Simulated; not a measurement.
# Stack of 1T-ZnBr2 under alpha-Ga2S3 ferroelectric layer, shifted by a third of the diagonal in a perpendicular field

Aim: how the stack of 1T-ZnBr2 under alpha-Ga2S3 ferroelectric layer, shifted by a third of the diagonal screens a field along its normal, and what the field does to its bands. A positive field points along +c.

Main program and level: unnamed code; plane-wave DFT, PBE-D3(BJ), built-in PAW.

## 1. The starting structure

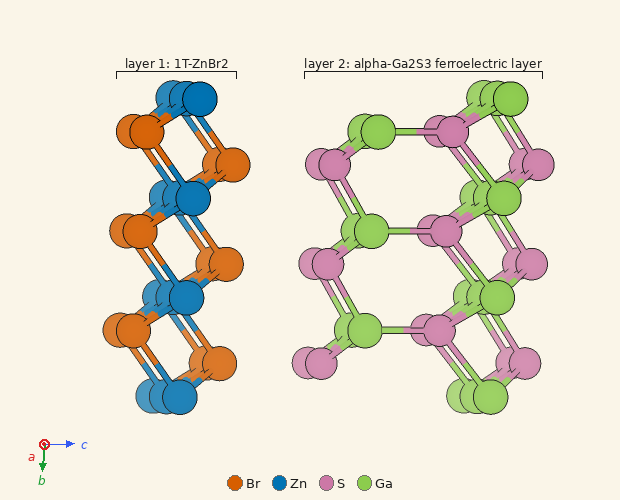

Start, viewed from the side, with the c axis across the page; bromine orange, zinc blue, sulfur pink, gallium green. 2×3×1 cells are drawn. Some periodic images of atoms are drawn too.

The cell holds 8 atoms: 2 Br, 1 Zn, 3 S and 2 Ga. Its edges and angles: a = 3.482 Å, b = 3.482 Å, c = 55.231 Å, α = 90.0°, β = 90.0°, γ = 120.0°. Regions: layer 1: 1T-ZnBr2, 3 atoms (2 Br and 1 Zn); layer 2: alpha-Ga2S3 ferroelectric layer, 5 atoms (3 S and 2 Ga). Vacuum lies along c.

## 2. Relaxation

The starting cell is a guess, so the in-plane lattice and the atoms are relaxed first, with the slab cut off from its images along the normal.

input.yaml

```yaml
crystal:
  lattice:
    - [3.482297, 0.0, 0.0]
    - [-1.7411485, 3.0157576655, 0.0]
    - [0.0, 0.0, 55.230918257]
  atoms:
    - { symbol: Br, position: [0.6666666667, 0.3333333333, 0.3901800057] }
    - { symbol: Zn, position: [0.0, 0.0, 0.4157692306] }
    - { symbol: Br, position: [0.3333333333, 0.6666666667, 0.4413584554] }
    - { symbol: S, position: [0.3333333333, 0.6666666667, 0.4974864376] }
    - { symbol: Ga, position: [0.6666666667, 0.3333333333, 0.5179008116] }
    - { symbol: S, position: [0.6666666667, 0.3333333333, 0.5590009792] }
    - { symbol: Ga, position: [0.0, 0.0, 0.5871877434] }
    - { symbol: S, position: [0.3333333333, 0.6666666667, 0.6098199943] }
  periodic: [true, true, false]
kpoints:
  mp_grid: { grid: [12, 12, 1] }
hamiltonian:
  xc: pbe
  dispersion: d3bj
scf:
  occupations: { method: fermi_dirac, width: 0.05 }
  convergence: { dr2_threshold: 1.0e-09 }
relax:
  f_tol: 0.004
  max_steps: 90
  cell: {}
output:
  write_potential: true
  write_density: true
  volumetric_format: npy
```

On the command line:

```console
$ dft run input.yaml --threads 4 --pin off --max-ram 8192MiB --backend cpu --events-out ev --progress --plain --runs-dir out
```

Numbers of over 12 decimals in the logs are rounded to 6 here.

The program printed:

```text
Warning: relax.cell: scf.convergence.dr2_threshold = 1e-9 eV is looser than the 1.63339461282e-10 eV advised for a relaxation that steers and ends on the stress (1e-10 eV for each atom of the cell: 8, times the square of relax.cell.stress_2d_tol = 0.05 N/m over 22.1 Å (the atoms' height at the walk's start and 5 Å past either face), 2.259e-2 GPa, over a crystal's default 0.05). What an SCF threshold leaves in a stress goes as its square root, and in the free energy as the threshold itself, and one threshold admits the most on a small cell: [figures from the program's tests cut] Set scf.convergence.dr2_threshold to 1.63339461282e-10 eV or tighter. [rest of the remark cut]
Engine: dft, aarch64-unknown-linux-gnu
Pseudopotentials: kind: paw
Pseudopotential: Br, paw, valence charge 7, recommended cutoff 420 eV (normal), Br.paw
Pseudopotential: Zn, paw, valence charge 12, recommended cutoff 420 eV (normal), Zn.paw
Pseudopotential: S, paw, valence charge 6, recommended cutoff 420 eV (normal), S.paw
Pseudopotential: Ga, paw, valence charge 13, recommended cutoff 420 eV (normal), Ga.paw
Functional definition: PBE
  parameter kappa = 0.804
  parameter beta = 0.066725
  exchange = pbe_x(kappa = kappa, mu = beta*pi^2/3)
  correlation = pbe_c(beta = beta)
Crystal: 8 atoms, lattice volume = 580.022 Å³
Basis set: ecut = 420 eV, 11315 PW (Γ), exchange–correlation on 48×48×750 points (8 copies of the dense FFT grid, shifted against one another)
Bands: 43, of which v1, the nominal top of the filled ones, is band 35 counted from 1 (34 counted from 0)
Symmetry: 6 space group operations
Space group: P3m1 (ITA 156), of the structure as read, at distance tolerance 8.3e-5 Å
k-points: 19 of 144 (time reversal used)
Non-local potential: Br, projectors of the file, l = 0: 2, l = 1: 2, l = 2: 2
Non-local potential: Zn, projectors of the file, l = 0: 2, l = 1: 2, l = 2: 3, l = 3: 1
Non-local potential: S, projectors of the file, l = 0: 2, l = 1: 2, l = 2: 2
Non-local potential: Ga, projectors of the file, l = 0: 2, l = 1: 2, l = 2: 3, l = 3: 1
PAW form: soft (Blöchl's): semilocal exchange-correlation on the pseudo side does not see the compensation charge
PAW one-centre angular grid: Br, 110 points (default); XC on 64 Gauss nodes
PAW one-centre angular grid: Zn, 590 points (default); XC on 64 Gauss nodes
PAW one-centre angular grid: S, 110 points (default); XC on 64 Gauss nodes
PAW one-centre angular grid: Ga, 590 points (default); XC on 64 Gauss nodes
Initial density: superposition of atomic densities (neutral atoms: chi_scale 0, normalization atom), corrected by the library's trained network
Initial wavefunctions: pseudopotential atomic-orbital guess
Functional: x = pbe(κ = 0.804, μ = 0.219515), c = pbe(β = 0.066725)
SCF iter   1: F=—  HF=-19164.219834 eV  |F-HF|=—  |Δ(HF+E_count)|=         —  Δρ=1.21e-3  dr2=1.90e-1  ethr=1.77e-3  ⟨swp⟩=18.4  Hψ=6469  notcnv=0  defer=11
preconditioner: auto → Resta (q_TF=auto, 1.918 Å⁻¹)  ε∞=2.0  [insulator: Δε(μ)=1.571 eV  Ē_g=13.056 eV  σ=0.050 eV  W_gap=1.00  n_scr=32 (ndim 8)  ℏωp=12.9 eV  f_vac=0.714  D(μ)=0.00/eV (n_scr^D=0)  ε∞_Penn≈2.0  vacuum switching on, ρ_ref=1.2e-2 e/Å³]
SCF iter   2: F=—  HF=-19164.234612 eV  |F-HF|=—  |Δ(HF+E_count)|=   1.48e-2  Δρ=2.32e-3  dr2=4.82e-1  ethr=2.72e-4  ⟨swp⟩=4.8  Hψ=1693  notcnv=0  defer=46  recentre
SCF iter   3: F=—  HF=-19164.196825 eV  |F-HF|=—  |Δ(HF+E_count)|=   3.78e-2  Δρ=5.89e-4  dr2=2.83e-2  ethr=2.72e-4  ⟨swp⟩=4.1  Hψ=1273  notcnv=0  defer=37
SCF iter   4: F=—  HF=-19164.193524 eV  |F-HF|=—  |Δ(HF+E_count)|=   3.30e-3  Δρ=3.33e-4  dr2=1.76e-3  ethr=4.04e-5  ⟨swp⟩=1.8  Hψ=1152  notcnv=0  defer=44
SCF iter   5: F=—  HF=-19164.193535 eV  |F-HF|=—  |Δ(HF+E_count)|=   1.12e-5  Δρ=1.63e-4  dr2=2.75e-4  ethr=2.51e-6  ⟨swp⟩=3.1  Hψ=1931  notcnv=0  defer=44
SCF iter   6: F=—  HF=-19164.193587 eV  |F-HF|=—  |Δ(HF+E_count)|=   5.13e-5  Δρ=1.03e-4  dr2=2.62e-4  ethr=3.93e-7  ⟨swp⟩=2.8  Hψ=1613  notcnv=0  defer=44
SCF iter   7: F=—  HF=-19164.193535 eV  |F-HF|=—  |Δ(HF+E_count)|=   5.13e-5  Δρ=3.54e-5  dr2=4.87e-5  ethr=3.74e-7  ⟨swp⟩=2.9  Hψ=1584  notcnv=0  defer=44
SCF iter   8: F=—  HF=-19164.193399 eV  |F-HF|=—  |Δ(HF+E_count)|=   1.36e-4  Δρ=1.06e-5  dr2=1.73e-6  ethr=6.95e-8  ⟨swp⟩=2.4  Hψ=1348  notcnv=0  defer=44
SCF iter   9: F=—  HF=-19164.193370 eV  |F-HF|=—  |Δ(HF+E_count)|=   2.91e-5  Δρ=3.73e-6  dr2=1.74e-7  ethr=2.48e-9  ⟨swp⟩=3.1  Hψ=1841  notcnv=0  defer=51
SCF iter  10: F=—  HF=-19164.193370 eV  |F-HF|=—  |Δ(HF+E_count)|=   9.38e-8  Δρ=1.50e-6  dr2=1.69e-8  ethr=2.49e-10  ⟨swp⟩=3.1  Hψ=1589  notcnv=0  defer=51
SCF iter  11: F=—  HF=-19164.193370 eV  |F-HF|=—  |Δ(HF+E_count)|=   2.68e-8  Δρ=7.78e-7  dr2=4.20e-9  ethr=2.42e-11  ⟨swp⟩=3.0  Hψ=1737  notcnv=0  defer=51
SCF iter  12: F=-19164.193370 eV  HF=-19164.193370 eV  |F-HF|=4.69e-10  |Δ(HF+E_count)|=   3.94e-9  Δρ=2.64e-7  dr2=8.91e-10  ethr=1.43e-12  ⟨swp⟩=9.6  Hψ=7686  notcnv=0
SCF 1 converged in 12 iterations: F = -19164.193370 eV  dr2 = 8.91e-10
  greatest PAW one-centre occupation: 0.996 electrons in one spin orbital (limit 2), on the Ga atom at site 6 (counted from 0), in its partial waves of l = 2
relax step   1: F+E_penalty+E_count = -19164.19337006 eV  Δ(F+E_penalty+E_count) = +0.000e0 eV  max|allowed force component| = 1.707e0 eV/Å  Δτ_max = 0.0000 Å  P = +14.002 N/m  Ω = 580.022 Å³  fix = [c, alpha, beta]  reactions: c +0.000 N/m  (12 SCF iters, accepted)
Crystal: 8 atoms, lattice volume = 611.136 Å³
Basis set: ecut = 420 eV, 11759 PW (Γ), exchange–correlation on 48×48×750 points (8 copies of the dense FFT grid, shifted against one another)
Initial density: handed on by an earlier stage of this run
Initial wavefunctions: those handed on with the density
iter 1 solved again at ethr=1.58e-4 eV; its pass at ethr=3.10e-3 eV (dr2=1.10e-1 eV) is discarded
SCF iter   1: F=—  HF=-19164.854052 eV  |F-HF|=—  |Δ(HF+E_count)|=         —  Δρ=5.27e-3  dr2=1.11e-1  ethr=1.58e-4  ⟨swp⟩=2.8  Hψ=6584  notcnv=0
preconditioner: auto → Resta (q_TF=auto, 1.901 Å⁻¹)  ε∞=2.0  [insulator: Δε(μ)=1.553 eV  Ē_g=12.888 eV  σ=0.050 eV  W_gap=1.00  n_scr=32 (ndim 8)  ℏωp=12.6 eV  f_vac=0.713  D(μ)=0.00/eV (n_scr^D=0)  ε∞_Penn≈2.0  vacuum switching on, ρ_ref=1.2e-2 e/Å³]
SCF iter   2: F=—  HF=-19164.836446 eV  |F-HF|=—  |Δ(HF+E_count)|=   1.76e-2  Δρ=2.70e-3  dr2=3.60e-2  ethr=1.58e-4  ⟨swp⟩=4.1  Hψ=1412  notcnv=0  defer=6
SCF iter   3: F=—  HF=-19164.839783 eV  |F-HF|=—  |Δ(HF+E_count)|=   3.34e-3  Δρ=1.17e-3  dr2=6.58e-2  ethr=5.14e-5  ⟨swp⟩=2.9  Hψ=1627  notcnv=0  defer=46
[...]
relax step   8: F+E_penalty+E_count = -19164.96921092 eV  Δ(F+E_penalty+E_count) = +2.959e-6 eV  max|allowed force component| = 1.375e-2 eV/Å  Δτ_max = 0.0036 Å  P = +0.005 N/m  Ω = 635.408 Å³  energy of the carried Pulay correction = -4.436e-3 eV  fix = [c, alpha, beta]  reactions: c +0.000 N/m  (7 SCF iters, accepted)
[...]
relax step   9: F+E_penalty+E_count = -19164.96922205 eV  Δ(F+E_penalty+E_count) = -1.113e-5 eV  max|allowed force component| = 8.733e-4 eV/Å  Δτ_max = 0.0023 Å  P = -0.003 N/m  Ω = 635.389 Å³  energy of the carried Pulay correction = -4.435e-3 eV  fix = [c, alpha, beta]  reactions: c -0.000 N/m  (7 SCF iters, accepted)
Basis set: ecut = 420 eV, 12209 PW (Γ), exchange–correlation on 50×50×750 points (8 copies of the dense FFT grid, shifted against one another)
Initial wavefunctions: pseudopotential atomic-orbital guess (no wavefunctions were taken with the density)
iter 1 solved again at ethr=4.53e-6 eV; its pass at ethr=3.10e-3 eV (dr2=3.17e-3 eV) is discarded
SCF iter   1: F=—  HF=-19164.954268 eV  |F-HF|=—  |Δ(HF+E_count)|=         —  Δρ=3.67e-4  dr2=2.36e-5  ethr=4.53e-6  ⟨swp⟩=3.9  Hψ=8932  notcnv=0
eigensolver tolerance schedule: the retry pair's looser diagonalisation over-reported the residual by 133.25 of it (diagonalisation noise at 0.24 of the residual, at the tolerance the schedule requests for it); recorded, not acted on — ethr = c·dr2/N_el stays at c = 1.0e-1
preconditioner: auto → Resta (q_TF=auto, 1.889 Å⁻¹)  ε∞=1.9  [insulator: Δε(μ)=1.650 eV  Ē_g=12.743 eV  σ=0.050 eV  W_gap=1.00  n_scr=32 (ndim 8)  ℏωp=12.3 eV  f_vac=0.706  D(μ)=0.00/eV (n_scr^D=0)  ε∞_Penn≈1.9  vacuum switching on, ρ_ref=1.2e-2 e/Å³]
SCF iter   2: F=—  HF=-19164.967521 eV  |F-HF|=—  |Δ(HF+E_count)|=   1.33e-2  Δρ=1.92e-4  dr2=1.83e-5  ethr=3.38e-8  ⟨swp⟩=3.4  Hψ=2172  notcnv=0
SCF iter   3: F=—  HF=-19164.972156 eV  |F-HF|=—  |Δ(HF+E_count)|=   4.63e-3  Δρ=7.53e-5  dr2=1.36e-5  ethr=2.62e-8  ⟨swp⟩=2.2  Hψ=1327  notcnv=0
SCF iter   4: F=—  HF=-19164.973314 eV  |F-HF|=—  |Δ(HF+E_count)|=   1.16e-3  Δρ=1.82e-5  dr2=1.12e-5  ethr=1.95e-8  ⟨swp⟩=2.7  Hψ=1242  notcnv=0
SCF iter   5: F=—  HF=-19164.973381 eV  |F-HF|=—  |Δ(HF+E_count)|=   6.62e-5  Δρ=5.64e-6  dr2=2.02e-7  ethr=1.61e-8  ⟨swp⟩=1.8  Hψ=912  notcnv=0
SCF iter   6: F=—  HF=-19164.973364 eV  |F-HF|=—  |Δ(HF+E_count)|=   1.68e-5  Δρ=2.34e-6  dr2=1.45e-8  ethr=2.89e-10  ⟨swp⟩=3.0  Hψ=1860  notcnv=0
SCF iter   7: F=—  HF=-19164.973365 eV  |F-HF|=—  |Δ(HF+E_count)|=   1.71e-6  Δρ=9.92e-7  dr2=3.97e-9  ethr=2.07e-11  ⟨swp⟩=3.0  Hψ=1928  notcnv=0
iter 8 met the thresholds in force, and the SCF goes on: an eigenvalue changes by 1.24 meV, over its tolerance of 1.16 meV (output.eigenvalues, Limitations)
SCF iter   8: F=-19164.973367 eV  HF=-19164.973366 eV  |F-HF|=5.82e-7  |Δ(HF+E_count)|=   8.73e-7  Δρ=4.80e-7  dr2=7.63e-10  ethr=1.43e-12  ⟨swp⟩=16.0  Hψ=7932  notcnv=0
SCF iter   9: F=-19164.973367 eV  HF=-19164.973367 eV  |F-HF|=9.20e-8  |Δ(HF+E_count)|=   4.91e-7  Δρ=1.41e-7  dr2=1.10e-10  ethr=1.09e-12  ⟨swp⟩=9.5  Hψ=5999  notcnv=0
SCF 10 converged in 9 iterations: F = -19164.973367 eV  dr2 = 1.10e-10
relax step  10: F+E_penalty+E_count = -19164.97336691 eV  Δ(F+E_penalty+E_count) = -4.145e-3 eV  max|allowed force component| = 1.636e-3 eV/Å  Δτ_max = 0.0000 Å  P = -0.003 N/m  Ω = 635.389 Å³  fix = [c, alpha, beta]  reactions: c -0.000 N/m  stress off target by 3.03e-3 N/m on what of the cell is left free  SCF on the basis re-selected at this cell (its energy is not comparable with the rows above)  (9 SCF iters)
basis re-selected at this cell: Δ(F+E_penalty+E_count) = -4.145e-3 eV, ΔP = +0.000 N/m vs the last step (what re-selecting the basis moved, of the pressure what is left beyond the Pulay correction that the steps carried, after the strain that the cell walked since its last selection, with what the two solves' SCF thresholds leave and, on support functions, any second-order correction that the steps lacked; it is no measure of the basis error at this ecutwfc). The dense FFT grid was sized anew with the basis: this SCF ran on 25×25×375 points, the steps before it on 24×24×375, so part of this shift can come from that change (see relax.cell in the input reference). [rest of the remark cut]
WARN: The output density's exchange-correlation potential varies sharply where the density is thin. Do not read a vacuum level from v_tot or v_xc, or from such a field of the output density. On a cell that repeats whose density bears no net charge and no dipole along the vacuum's axis use v_es (v_loc + v_h of the components); under efield.dipole_correction with no amplitude use v_es + v_field, which holds any externa [...]
SCF converged after 9 iterations
an eigenvalue changed by more than its tolerance at an iteration that met the thresholds in force, so the SCF went on 1 time: the last check found none over its tolerance
Free energy (F): -19164.973367 eV
Harris-Foulkes:  -19164.973367 eV  (|F-HF|=9.20e-8)
Internal energy: -19164.973367 eV  (E = F + TS)
E sigma→0 (E₀):  -19164.973367 eV
Fermi energy:    -5.273628 eV
--- Per-component energies (eV) ---
  E_band       = -1013.811332
  E_kinetic    = 948.261980
  E_local      = -345156.055615  (includes V_loc(G=0)·N_el)
  E_nonlocal   = 1700.479835
  E_hartree    = 171701.932146
  E_xc         = -1091.999848
  E_vxc        = -632.957695  (∫ρ·V_xc dr)
  E_paw        = -12111.547307  (= ΣΔE_a)
  E_vpaw       = -1277.400989  (= ΣTr[D̂ρ^β])
  E_aug_tail   = -0.000595  (compensation charges beyond the density's cutoff)
  E_ewald      = 164845.938926
  E_disp       = -1.982890  (pairwise vdW)
  E_smearing   = -0.000000  (= −TS)
  E_closure    = -0.000000  (closes the sum)
  Σ components = -19164.973367   (vs F -19164.973367, Δ=0.00e0)
--- Forces (eV/Å), atoms counted from 1 ---
  atom   1  Br     0.00000000    -0.00000000     0.00163597
  atom   2  Zn    -0.00000000     0.00000000    -0.00086495
  atom   3  Br     0.00000000     0.00000000    -0.00082522
  atom   4  S      0.00000000    -0.00000000     0.00042082
  atom   5  Ga     0.00000000     0.00000000     0.00029526
  atom   6  S      0.00000000    -0.00000000     0.00033787
  atom   7  Ga     0.00000000    -0.00000000     0.00029400
  atom   8  S      0.00000000     0.00000000    -0.00129762
  max |Σ_I F_I| component: 3.88e-6 eV/Å
--- 2D stress c σ (N/m, compression-positive) ---
       -0.003027      -0.000000      -0.000000
       -0.000000      -0.003027      -0.000000
       -0.000000      -0.000000      -0.000000
  P = ½ c Tr σ = -0.0030 N/m
--- Band table (eV; the first three rows and the last of 19) ---
  k-point 0: bands = [... 31 lower, -6.4787, -6.4787, -6.3794, -6.3794, -4.5069, -3.6731, -3.2041, -1.8244, ... 4 higher]
  k-point 1: bands = [... 31 lower, -6.9767, -6.7816, -6.5108, -6.2142, -4.1134, -3.4011, -2.8948, -1.5054, ... 4 higher]
  k-point 2: bands = [... 31 lower, -7.2542, -7.1974, -6.8378, -6.1574, -3.5789, -2.9974, -2.7200, -1.7714, ... 4 higher]
  k-point 18: bands = [... 31 lower, -8.3402, -8.1750, -7.9699, -6.4542, -3.5525, -3.3077, -2.8020, -1.3440, ... 4 higher]
  the weakly bound empty levels are not read free of the cell's end (no_gap_told)
--- Relaxed structure (9 steps of the walk, 8 accepted, 1 SCFs on fresh bases) ---
  F+E_penalty+E_count = -19164.97336691 eV   max|allowed force component| = 1.636e-3 eV/Å   (the final SCF, on the basis selected at the relaxed cell)
  cell:  # Å, volume = 635.3894 Å³
    - [3.644715, 0, 0]
    - [-1.822357, 3.156416, 0]
    - [0, 0, 55.230918257]
  atoms:
    - { symbol: Br, position: [0.666667, 0.333333, 0.381073] }
    - { symbol: Zn, position: [0, 0, 0.408753] }
    - { symbol: Br, position: [0.333333, 0.666667, 0.436406] }
    - { symbol: S, position: [0.333333, 0.666667, 0.504343] }
    - { symbol: Ga, position: [0.666667, 0.333333, 0.523154] }
    - { symbol: S, position: [0.666667, 0.333333, 0.563064] }
    - { symbol: Ga, position: [0, 0, 0.590706] }
    - { symbol: S, position: [0.333333, 0.666667, 0.611204] }
```

The job ended after 3.1 min (4 threads of Arm Neoverse V1, shared host; peak memory 1.2 GiB).

The steps of the relaxation:

```
step  energy less that of the first step (eV)  largest force component (eV/Å)  volume (Å³)
   1                                   0.0000                          1.7066       580.02
   2                                  -0.6406                          0.4488       611.14
   3                                  -0.7550                          0.2013       625.67
   4                                  -0.6955                          1.0194       643.05
   5                                  -0.7739                          0.0793       636.49
   6                                  -0.7755                          0.0713       634.92
   7                                  -0.7758                          0.0098       635.16
   8                                  -0.7758                          0.0137       635.41
   9                                  -0.7759                          0.0009       635.39
 10*                                  -0.7800                          0.0016       635.39
```

Relaxation steps marked * repeat the geometry before them on a plane-wave basis chosen anew for their cell, so energy and pressure can jump there. Relaxation step 4 was tried and not accepted.

The run keeps the 6 symmetry operations that it works with, so distortions that break them were not tested.

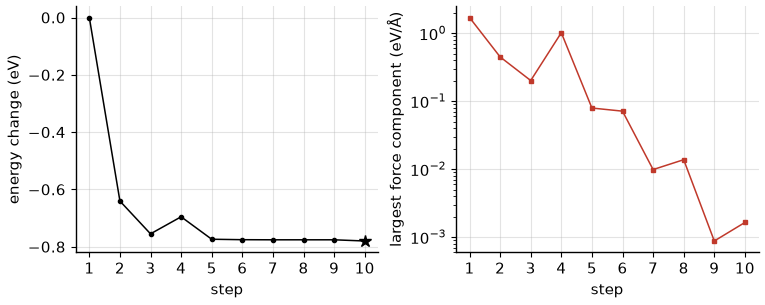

Energy and largest force along the relaxation. Stars mark steps on a basis chosen anew.

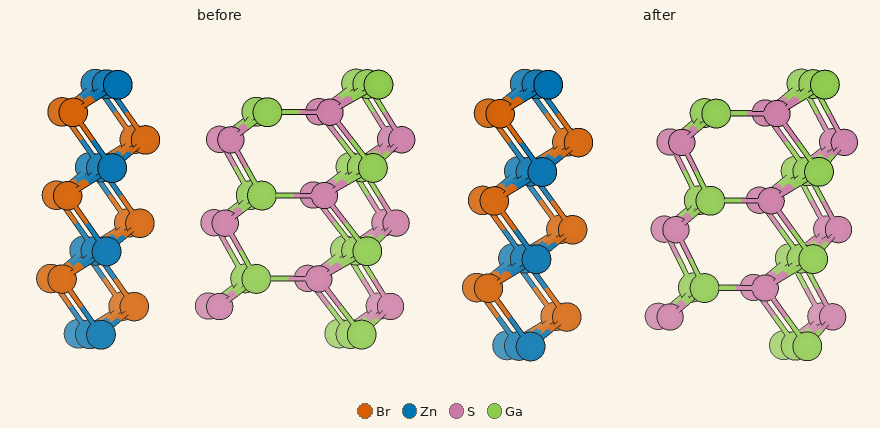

Before and after, at one scale.

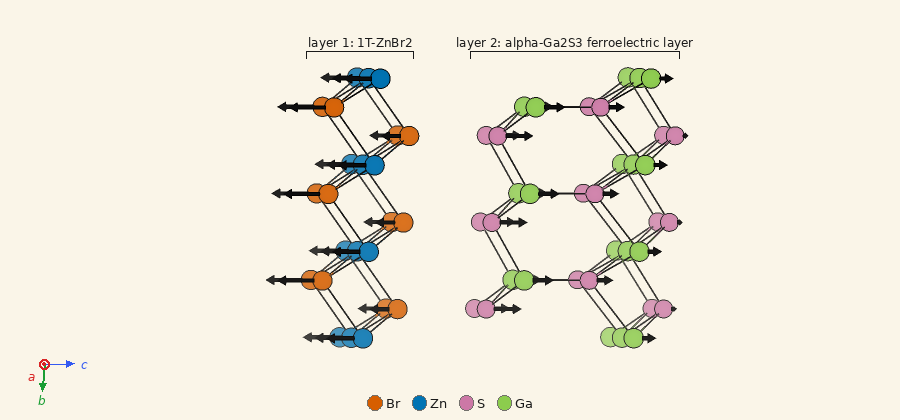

Displacements in the relaxation, exaggerated, measured against the changing cell; the longest in the cell stands for 0.50 Å. 2×3×1 cells are drawn. Some periodic images of atoms are drawn too.

```
cell as run  before  after  change
      a (Å)   3.482  3.645  +4.7 %
      b (Å)   3.482  3.645  +4.7 %
```

The atoms that moved most (Å, along periodic axes as changes of fractional coordinates times the final cell, across vacuum about the mean position):

```
atom     dx     dy      dz  length
 Br1  0.000  0.000  -0.503   0.503
 Zn2  0.000  0.000  -0.387   0.387
  S4  0.000  0.000   0.379   0.379
 Ga5  0.000  0.000   0.290   0.290
 Br3  0.000  0.000  -0.274   0.274
  S6  0.000  0.000   0.224   0.224
 Ga7  0.000  0.000   0.194   0.194
  S8  0.000  0.000   0.076   0.076
```

The lattice constant a goes from 3.482 to 3.645 Å.

[end of part 1 of 2]

[Logs are printed without paths, hosts, clocks, repeated set-up lines and the standing remarks that a program may print on its own settings, such as how far it seeks lower states.]

[Hosts, paths, dates, database ids (printed as entryN), source tags and the programs' standing remarks are cut or masked in the printed files.]

[Maps of the electrostatic potential energy from the program leave out the sawtooth potential of an applied field or a dipole correction, so their vacuum need not be flat; planar profiles and work functions include it.]
